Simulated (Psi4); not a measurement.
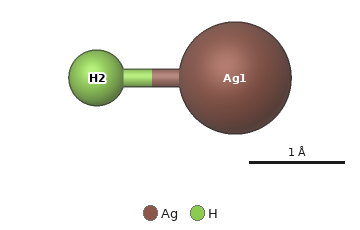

Figure 1. The input geometry (ball-and-stick view, seen at a tilt; atoms are numbered from 1 in the order of the input). Sticks mark near contacts.

# Single-point calculation of AgH

The run: single-point calculation of AgH. Method and program: SVWN5/3-21G, RKS, ddCOSMO solvent dimethylsulfoxide (Psi4 1.11).

A bond length was changed on purpose from its optimised value.

## The input (job.inp)
```
memory 1600 mb

molecule {
  Ag
  H 1 R2

  R2 = 1.4563
  symmetry c1
}

set {
  basis         3-21G
  reference     rks
  scf_type      pk
  ddx           true
  ddx_model     cosmo
  ddx_solvent   dimethylsulfoxide
  ddx_radii_set uff
}

e_tot, wfn = energy("scf", dft_functional={"name": "SVWN5", "x_functionals": {"LDA_X": {}}, "c_functionals": {"LDA_C_VWN": {}}}, return_wfn=True)
```

Run as:
```bash
psi4 -n 1 job.inp job.out
```

## What the program printed
```
Psi4 1.11 release

  PCM or DDX continuum solvation does not make use of molecular symmetry: further calculations in C1 point group.

   => Loading Basis Set <=

    Name: 3-21G
    Role: ORBITAL
    Keyword: BASIS

         ---------------------------------------------------------
                                   SCF
                              RKS Reference
                        1 Threads,   1525 MiB Core
         ---------------------------------------------------------

  ==> Geometry <==

    Molecular point group: c1
    Full point group: C_inf_v

    Geometry (in Angstrom), charge = 0, multiplicity = 1:

       Center              X                  Y                   Z               Mass
    ------------   -----------------  -----------------  -----------------  -----------------
         AG           0.000000000000     0.000000000000    -0.013600740674   106.905091600000
         H            0.000000000000     0.000000000000     1.442699259326     1.007825032230

  Running in c1 symmetry.

  Rotational constants: A = ************  B =      7.96131  C =      7.96131 [cm^-1]
  Rotational constants: A = ************  B = 238674.15842  C = 238674.15842 [MHz]
  Nuclear repulsion =   17.078437754233335

  Charge       = 0
  Multiplicity = 1
  Electrons    = 48
  Nalpha       = 24
  Nbeta        = 24

  ==> Algorithm <==

  SCF Algorithm Type is PK.
  DIIS enabled.
  MOM disabled.
  Fractional occupation disabled.
  Guess Type is SAD.
  Energy threshold   = 1.00e-06
  Density threshold  = 1.00e-06
  Integral threshold = 1.00e-12

  ==> Primary Basis <==

  Basis Set: 3-21G
    Blend: 3-21G
    Number of shells: 16
    Number of basis functions: 41
    Number of Cartesian functions: 41
    Spherical Harmonics?: false
    Max angular momentum: 2

  ==> DFT Potential <==

   => LibXC <=

    Version 7.1.2

   => Composite Functional: SVWN5 <=

    Slater exchange
    Vosko, Wilk & Nusair (VWN5)

    Deriv               =              1
    GGA                 =          FALSE
    Meta                =          FALSE

    Exchange Hybrid     =          FALSE
    MP2 Hybrid          =          FALSE

   => Exchange Functionals <=

    1.0000         XC_LDA_X

   => Correlation Functionals <=

    1.0000     XC_LDA_C_VWN

   => LibXC Density Thresholds  <==

    XC_LDA_C_VWN:  1.00E-15
    XC_LDA_X:  1.00E-15

   => Molecular Quadrature <=

    Radial Scheme          =       TREUTLER
    Pruning Scheme         =           NONE
    Nuclear Scheme         =       TREUTLER

    Blocking Scheme        =         OCTREE
    BS radius alpha        =              1
    Pruning alpha          =              1
    Radial Points          =             75
    Spherical Points       =            302
    Total Points           =          43402
    Total Blocks           =            400
    Max Points             =            255
    Max Functions          =             41
    Weights Tolerance      =       1.00E-15

  +----------------------------------------------------------------+
  |                                                                |
  |                        888      888 Y8b    d8Y                 |
  |                        888      888  Y8b  d8Y                  |
  |                        888      888   Y8888Y                   |
  |                    .d88888  .d88888    Y88Y                    |
  |                   d88  888 d88  888    d88b                    |
  |                   888  888 888  888   d8888b                   |
  |                   Y88b 888 Y88b 888  d8Y  Y8b                  |
  |                     Y88888   Y88888 d8Y    Y8b                 |
  |                                                                |
  |                              |
  |                         Version: 0.7.0                         |
  |                                                                |
  +----------------------------------------------------------------+
    enable_fmm              = True
    eta                     = 0.1
    fmm_local_lmax          = 6
    fmm_multipole_lmax      = 9
    incore                  = False
    jacobi_n_diis           = 20
    lmax                    = 9
    logfile                 =
    maxiter                 = 100
    n_lebedev               = 302
    n_proc                  = 1
    shift                   = -1.0
    solvent_kappa           = 0.0
    solvent_epsilon         = 46.826
    solvent_epsilon_optical = 2.179
    tol                     = 1e-08

    DDX numerical integration setup:

    dft_block_scheme     = ATOMIC
    dft_nuclear_scheme   = BECKE
    dft_pruning_scheme   = ROBUST
    dft_radial_points    = 35
    dft_radial_scheme    = BECKE
    dft_spherical_points = 110

    Cavity sphere setup (in Angstrom):

    Charge       X            Y            Z          Radius
    ------   ----------   ----------   ----------   ----------
     47.00     0.000000     0.000000    -0.013601     1.731400
      1.00     0.000000     0.000000     1.442699     1.587300

    Cavity sphere setup (in Bohr):

    Charge       X            Y            Z          Radius
    ------   ----------   ----------   ----------   ----------
     47.00     0.000000     0.000000    -0.025702     3.271872
      1.00     0.000000     0.000000     2.726306     2.999562

  ==> Integral Setup <==

  Using in-core PK algorithm.
   Calculation information:
      Number of atoms:                   2
      Number of AO shells:              16
      Number of primitives:             36
      Number of atomic orbitals:        41
      Number of basis functions:        41

      Integral cutoff                 1.00e-12
      Number of threads:                 1

  Performing in-core PK
  Using 742182 doubles for integral storage.
  We computed 9316 shell quartets total.
  Whereas there are 9316 unique shell quartets.

  ==> DiskJK: Disk-Based J/K Matrices <==

    J tasked:                  Yes
    K tasked:                   No
    wK tasked:                  No
    Memory [MiB]:             1134
    Schwarz Cutoff:          1E-12

  Cached 100.0% of DFT collocation blocks in 0.009 [GiB].

  Minimum eigenvalue in the overlap matrix is 1.2422206074E-03.
  Reciprocal condition number of the overlap matrix is 2.6507742037E-04.
    Using symmetric orthogonalization.

  ==> Pre-Iterations <==

  SCF Guess: Superposition of Atomic Densities via on-the-fly atomic UHF (no occupation information).

   -------------------------
    Irrep   Nso     Nmo
   -------------------------
     A         41      41
   -------------------------
    Total      41      41
   -------------------------

  ==> Iterations <==

                        Total Energy        Delta E     RMS |[F,P]|

   @RKS iter SAD: -5168.44227034432788   -5.16844e+03   0.00000e+00
   @RKS iter   1: -5170.20337930331425   -1.76111e+00   5.27696e-02 ADIIS/DIIS
   @RKS iter   2: -5151.39977291761079    1.88036e+01   1.02835e-01 ADIIS
   @RKS iter   3: -5171.26035481070630   -1.98606e+01   3.62290e-02 ADIIS/DIIS
   @RKS iter   4: -5171.82867301382248   -5.68318e-01   6.95873e-04 ADIIS/DIIS
   @RKS iter   5: -5171.82921067532061   -5.37661e-04   2.52756e-04 ADIIS/DIIS
   @RKS iter   6: -5171.82932231701579   -1.11642e-04   3.60067e-05 DIIS
   @RKS iter   7: -5171.82932681513012   -4.49811e-06   6.22531e-06 DIIS
   @RKS iter   8: -5171.82932690364214   -8.85120e-08   8.20911e-07 DIIS
  Energy and wave function converged.

  ==> Post-Iterations <==

   Electrons on quadrature grid:
      Ntotal   =   48.0000002307 ; deviation = 2.307e-07

    Orbital Energies [Eh]
    ---------------------

    Doubly Occupied:

       1A   -895.272495     2A   -129.492446     3A   -120.164478
       4A   -120.162874     5A   -120.162874     6A    -23.717033
       7A    -19.770125     8A    -19.768042     9A    -19.768042
      10A    -13.402385    11A    -13.400169    12A    -13.400169
      13A    -13.399494    14A    -13.399494    15A     -3.199946
      16A     -1.973059    17A     -1.953627    18A     -1.953627
      19A     -0.350547    20A     -0.265011    21A     -0.265011
      22A     -0.251723    23A     -0.251712    24A     -0.193498

    Virtual:

      25A     -0.027547    26A     -0.003776    27A     -0.003776
      28A      0.036322    29A      0.142075    30A      0.142075
      31A      0.172237    32A      0.231326    33A      0.659339
      34A      1.008358    35A      1.215881    36A      1.215881
      37A      1.232398    38A      1.232420    39A      1.500147
      40A      4.312356    41A    194.982290

    Final Occupation by Irrep:
              A
    DOCC [    24 ]
    NA   [    24 ]
    NB   [    24 ]

  @RKS Final Energy: -5171.82932690364214

   => Energetics <=

    Nuclear Repulsion Energy =             17.0784377542333345
    One-Electron Energy =               -7189.4578995464289619
    Two-Electron Energy =                2141.6852759538105602
    DFT Exchange-Correlation Energy =    -141.1067903266235248
    Empirical Dispersion Energy =           0.0000000000000000
    VV10 Nonlocal Energy =                  0.0000000000000000
    DD Solvation Energy =                 -0.0283507386333244
    Total Energy =                      -5171.8293269036421407

Computation Completed

Properties will be evaluated at   0.000000,   0.000000,   0.000000 [a0]

Properties computed using the SCF density matrix

 Multipole Moments:

 ------------------------------------------------------------------------------------
     Multipole            Electronic (a.u.)      Nuclear  (a.u.)        Total (a.u.)
 ------------------------------------------------------------------------------------

 L = 1.  Multiply by 2.5417464519 to convert [e a0] to [Debye]
 Dipole X            :          0.0000000            0.0000000            0.0000000
 Dipole Y            :         -0.0000000            0.0000000           -0.0000000
 Dipole Z            :         -3.4783558            1.5183278           -1.9600281
 Magnitude           :                                                    1.9600281

 ------------------------------------------------------------------------------------

	total time  =          1 seconds =       0.02 minutes

    Psi4 run time: 0:00:01.19
```

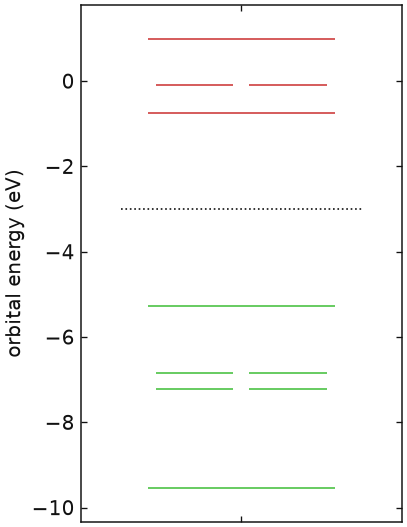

Figure 2. Orbital energies near the frontier; the dotted line parts filled from empty levels, and levels within 0.02 eV of each other stand side by side. Highest filled −5.27 eV, lowest empty −0.75 eV, 4.52 eV apart.

## Results in brief

| quantity | value |
| --- | --- |
| outcome | converged |
| total energy | −5171.829327 hartree |
| solvation energy | −0.028351 hartree |
| basis functions | 41 |
| HOMO | −5.27 eV |
| LUMO | −0.75 eV |
| dipole moment | 4.98 D |
| hardware | 1 thread of Intel Xeon (Sapphire Rapids), 64 GiB of memory available, shared host |
| wall time | 2.1 s |
| peak memory | 0.21 GiB |
